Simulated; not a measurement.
A series of calculations on SiNH6Cl

## 1. Relaxation

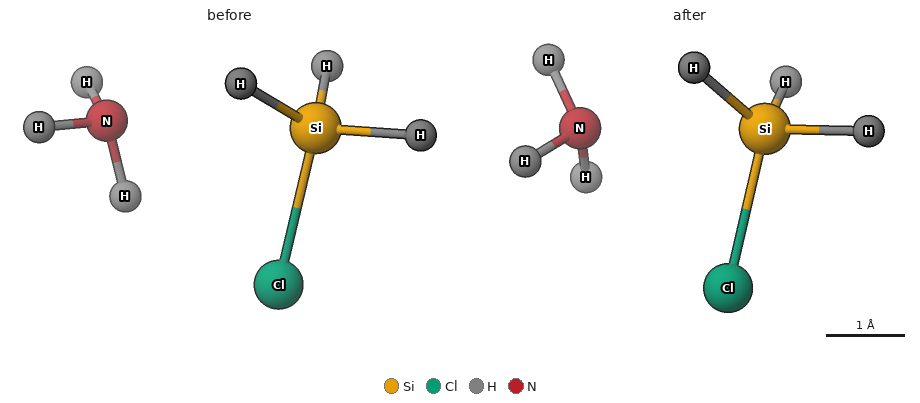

The structure of SiNH₆Cl before (left) and after (right) a relaxation, at one scale.

The picture is a ball-and-stick view, seen at a tilt.

The run was meant to prepare an end point of a later path (reaction) calculation, from a guessed geometry; whether the relaxed structure still is that end point isn't judged here.

Method: RKS PBE-D4/def2-SVP.

The input:
```yaml
crystal:
  periodic: [false, false, false]
  atoms:
    - { symbol: Si, position_ang: [0.381235, 0.030034, -0.046019] }
    - { symbol: Cl, position_ang: [0.525189, -0.100016, 2.06598] }
    - { symbol: H, position_ang: [1.817396, 0.018065, -0.500011] }
    - { symbol: H, position_ang: [-0.232234, 1.327746, -0.464154] }
    - { symbol: H, position_ang: [-0.293307, -1.182085, -0.604833] }
    - { symbol: "N", position_ang: [-2.465938, 0.009144, 0.953168] }
    - { symbol: H, position_ang: [-3.210659, -0.665742, 0.730981] }
    - { symbol: H, position_ang: [-2.944845, 0.885784, 1.200824] }
    - { symbol: H, position_ang: [-2.027336, -0.322931, 1.839064] }
basis:
  gaussian: { orbitals: def2-SVP }
hamiltonian:
  xc: pbe
  dispersion: d4
relax:
  f_tol: 0.03
  max_steps: 50
```

Command:
```bash
dft run input.yaml --threads 1 --pin off --max-ram 2048MiB --backend cpu --events-out ev --progress --plain --runs-dir out
```

Describe what moved and what it gained.

Answer. Over 13 accepted moves (16 points after the start) the energy falls by 0.79 kcal/mol. The largest force component goes from 0.42 to 0.026 eV/Å. The line search rejected the trial steps at points 1, 7, 12 of the run, counted from 0. The forces were under the threshold at step 6 (counted from 0), but the run went on from there. The largest move after the best rigid fit is that of H7, 0.61 Å. Largest moves by element: H 0.61 Å, Cl 0.33 Å, N 0.20 Å, Si 0.16 Å. Near-neighbour distances that change, for instance: Si1–N6 3.017 → 2.702 Å, Si1–Cl2 2.121 → 2.106 Å, N6–H9 1.043 → 1.029 Å, Si1–H3 1.506 → 1.514 Å. Among the angles between lasting bonds that change: H3–Si1–H4 108.3° → 105.6°, Cl2–Si1–H4 111.1° → 113.6°, Cl2–Si1–H3 103.6° → 101.5°. The run took 34 s on 1 thread of Arm Neoverse V2, with other jobs on the host, peak memory 0.12 GiB.

Limits of the set-up: the start holds two separate molecules, 2.6 Å apart at their closest, whose relative position is a soft coordinate.

## 2. Relaxation

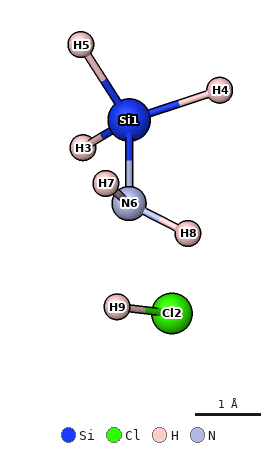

This is the input geometry for a relaxation of SiNH6Cl. The picture is a ball-and-stick view, seen from a free direction.

The run was meant to prepare an end point of a later path (reaction) calculation, from a guessed geometry; whether the relaxed structure still is that end point isn't judged here.

The calculation used RKS PBE-D4/def2-SVP.

Input file:
```yaml
crystal:
  periodic: [false, false, false]
  atoms:
    - { symbol: Si, position_ang: [-0.496794, -0.051404, -0.321122] }
    - { symbol: Cl, position_ang: [0.1339, 0.722732, 2.869901] }
    - { symbol: H, position_ang: [0.727781, -0.596081, 0.351554] }
    - { symbol: H, position_ang: [-0.26265, 1.388181, -0.711039] }
    - { symbol: H, position_ang: [-0.75764, -0.847697, -1.580075] }
    - { symbol: "N", position_ang: [-1.975883, -0.25217, 0.687819] }
    - { symbol: H, position_ang: [-2.748941, -0.724694, 0.20491] }
    - { symbol: H, position_ang: [-2.338243, 0.615296, 1.105398] }
    - { symbol: H, position_ang: [-0.732031, -0.254163, 2.567654] }
basis:
  gaussian: { orbitals: def2-SVP }
hamiltonian:
  xc: pbe
  dispersion: d4
relax:
  f_tol: 0.03
  max_steps: 50
```

Launched with:
```bash
dft run input.yaml --threads 1 --pin off --max-ram 2048MiB --backend cpu --events-out ev --progress --plain --runs-dir out
```

Q: Predict the outcome.

A: H7 moves most after the best rigid fit: 1.00 Å. Largest moves by element: H 1.00 Å, Cl 0.41 Å, N 0.24 Å, Si 0.11 Å. Among the contacts that change: Cl2–H9 1.340 → 1.362 Å, Si1–N6 1.802 → 1.784 Å, Si1–H4 1.510 → 1.498 Å. Among the angles between lasting bonds that change: H5–Si1–N6 105.4° → 113.5°, H4–Si1–N6 112.2° → 106.5°, H3–Si1–N6 112.3° → 106.7°. Among other motions, groups turn about Si1–N6 by about 70°. After 11 geometry steps the energy has fallen by 30.2 kJ/mol. Largest force component: 0.58 eV/Å at the start, 0.025 eV/Å at the end.

History of the run:

| step | E − E(0), kJ/mol | largest force component, eV/Å |
| --- | --- | --- |
| 0 | 0.00 | 0.5803 |
| 1 | -6.28 | 0.7814 |
| 2 | -13.53 | 0.3047 |
| 3 | -18.62 | 0.2843 |
| 4 | -22.15 | 0.4187 |
| 5 | -24.73 | 0.2448 |
| 6 | -27.04 | 0.2516 |
| 7 | -29.10 | 0.1967 |
| 8 | -29.67 | 0.1624 |
| 9 | -30.05 | 0.1088 |
| 10 | -30.19 | 0.0355 |
| 11 | -30.25 | 0.0250 |

Final geometry:

```xyz
9

Si   -0.4945   -0.0745   -0.4279
Cl   -0.0764    0.6262    3.2031
H     0.5662   -1.0353    0.0141
H    -0.0037    1.3406   -0.4447
H    -0.9552   -0.4496   -1.8144
N    -1.7905   -0.1454    0.7957
H    -2.1984   -1.0730    0.9647
H    -2.5556    0.5293    0.6746
H    -0.9422    0.2817    2.2099
```

After the run, drawn alike:

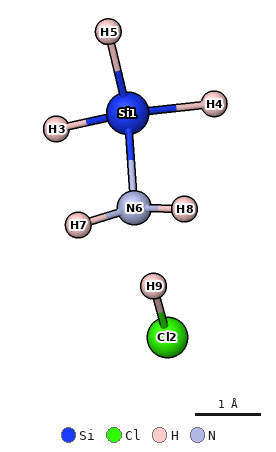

Limits of the set-up: the start holds two separate molecules, 2.3 Å apart at their closest, whose relative position is a soft coordinate.

## 3. Path

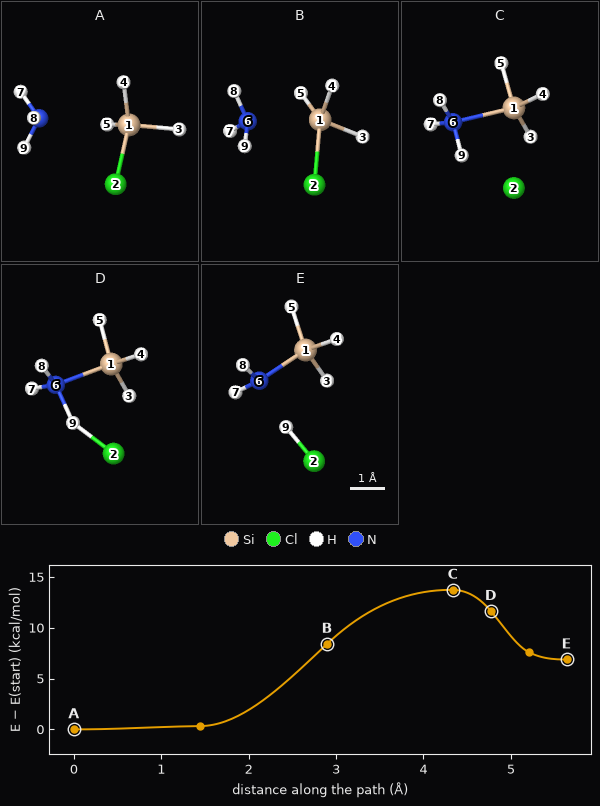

NEB run on SiNH₆Cl, made up at the start of SiH3Cl and NH₃. Images are numbered from 0 (start) to 6 (end). Frames A to E are images 0, 2, 3, 4, 6. A ball-and-stick model, seen at a tilt.

Computed with an electronic-structure code, RKS PBE-D4/def2-SVP. Run with 5 movable images; climbing image; force threshold 0.05 eV/Å; iteration limit 60; starting path through a guess of the saddle point.

### Describe the mechanism and the energy profile.

Breaking: N6–H9 (1.03 → 1.11 at the top → 1.70 Å), Si1–Cl2 (2.11 → 2.70 at the top → 3.72 Å). Forming: Cl2–H9 (3.06 → 1.85 at the top → 1.36 Å), Si1–N6 (2.70 → 1.91 at the top → 1.78 Å). Forward barrier 13.7 kcal/mol, backward barrier 6.9 kcal/mol, with image 3 at the top; the reaction energy is +6.9 kcal/mol. The band converged in 22 iterations. The largest component of the band force went from 6.4 to 0.044 eV/Å. The climbing image converged on the top of the path. Its vibrational analysis gives one imaginary mode (143i cm⁻¹), as a transition state must have.

Limits of the set-up: the start holds two separate molecules, 2.7 Å apart at their closest, whose relative position is a soft coordinate.
